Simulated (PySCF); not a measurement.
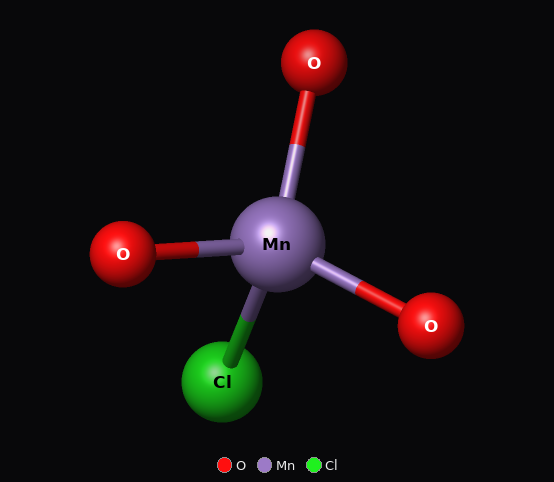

Charge 0, singlet. Computed geometry: PBE0-D3(BJ)/def2-SVP optimisation. No frequency run is at hand to confirm it as a minimum.

**What is the coordination number of the metal, and which atoms bind to it?**

Mn binds 4 atoms: 3 O at 1.53 Å, 1 Cl at 2.11 Å. The arrangement is tetrahedral.

**Give the formal oxidation state and the d-electron count.**

Mn(VII), d⁰, counting the ligands as closed-shell ions or neutral donors.

Timing: the PBE0-D3(BJ)/def2-SVP geometry optimisation behind this (5 atoms in its input) took 38 s of wall time on one thread (processor not recorded).
